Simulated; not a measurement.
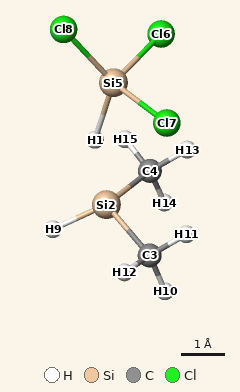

This is the input geometry for a constrained relaxation of C$_{2}$H$_{8}$Cl$_{3}$Si$_{2}$ (multiplicity 2). A ball-and-stick model, seen from a free direction.

The reaction that was planned forms H1–Si5 and breaks H1–Si2 (atoms numbered from 1 in input order).

Computed with UKS PBE0-D4/def2-SVP.

The input:
```yaml
crystal:
  periodic: [false, false, false]
  atoms:
    - {symbol: H, position_ang: [0.956500, -0.010300, 0.896600]}
    - {symbol: Si, position_ang: [-0.297400, -1.175400, -0.098600]}
    - {symbol: C, position_ang: [0.174100, -0.807800, -1.896700]}
    - {symbol: C, position_ang: [-1.979600, -0.447900, 0.380700]}
    - {symbol: Si, position_ang: [1.746900, 1.494100, 1.415100]}
    - {symbol: Cl, position_ang: [0.149300, 2.552400, 2.080400]}
    - {symbol: Cl, position_ang: [2.310000, 2.256600, -0.378400]}
    - {symbol: Cl, position_ang: [3.275200, 1.802200, 2.719800]}
    - {symbol: H, position_ang: [-0.160900, -2.589300, 0.255500]}
    - {symbol: H, position_ang: [-0.526600, -1.265400, -2.592400]}
    - {symbol: H, position_ang: [0.179500, 0.261500, -2.091400]}
    - {symbol: H, position_ang: [1.164000, -1.186200, -2.131600]}
    - {symbol: H, position_ang: [-2.014000, 0.621100, 0.189300]}
    - {symbol: H, position_ang: [-2.787200, -0.909100, -0.183600]}
    - {symbol: H, position_ang: [-2.189900, -0.596600, 1.435200]}
basis:
  gaussian: {orbitals: def2-SVP}
magnetization: {spin_polarized: true, initial_magnetization: 1}
hamiltonian: {xc: pbe0, dispersion: d4}
relax: {f_tol: 0.04, max_steps: 150, escape_saddle: false, constraints: [{distance: [0, 4]}, {distance: [0, 1]}]}
```

Command:
```bash
dft run in.yaml --threads 4 --pin off --events-out ev --progress --plain --max-ram 66560MiB --backend cuda --devices 0, --max-vram 37GiB
```

Predict the outcome.

Over 4 geometry steps the energy falls by 0.134 eV. The largest force component left free by the constraints goes from 0.93 to 0.026 eV/Å. The largest move after the best rigid fit is that of H1, 0.13 Å. By element the largest moves are H 0.13 Å, Cl 0.11 Å, Si 0.08 Å, C 0.04 Å. Among the contacts that change: Si5–Cl6 2.029 → 2.069 Å, Si2–H9 1.464 → 1.497 Å, Si2–C3 1.895 → 1.873 Å, C3–H10 1.088 → 1.103 Å. Bond angles that change, for instance: H1–Si5–Cl8 130.5° → 123.1°, H1–Si5–Cl6 100.8° → 104.7°, H1–Si5–Cl7 100.6° → 104.4°.

Step by step:

```tsv
step	E − E(0), eV	largest force component, eV/Å
0	0.0000	0.9291
1	-0.1036	0.3396
2	-0.1294	0.1577
3	-0.1325	0.0568
4	-0.1337	0.0263
```

Final geometry:

```xyz
15

H     1.0104   -0.1126    0.9592
Si   -0.2938   -1.1559   -0.1040
C     0.1872   -0.7974   -1.8786
C    -1.9474   -0.4297    0.3938
Si    1.6804    1.4824    1.3640
Cl    0.0582    2.5798    2.0312
Cl    2.2469    2.2799   -0.4598
Cl    3.2364    1.7473    2.6972
H    -0.1697   -2.6056    0.2470
H    -0.5528   -1.2189   -2.5799
H     0.2455    0.2893   -2.0468
H     1.1709   -1.2309   -2.1150
H    -1.9421    0.6635    0.2594
H    -2.7624   -0.8512   -0.2189
H    -2.1677   -0.6402    1.4514
```

After the run, drawn alike:

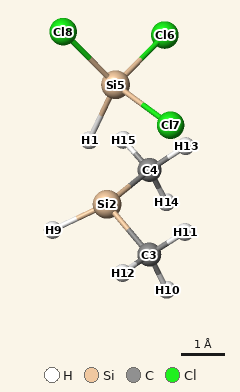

Timing: the PBE0-D4/def2-SVP run behind this (15 atoms in its input) took 11 s (wall time) on one NVIDIA H100 GPU, with 4 threads of AMD EPYC 7R13. The host and GPU were shared, so the time is rough. The program was a development build.
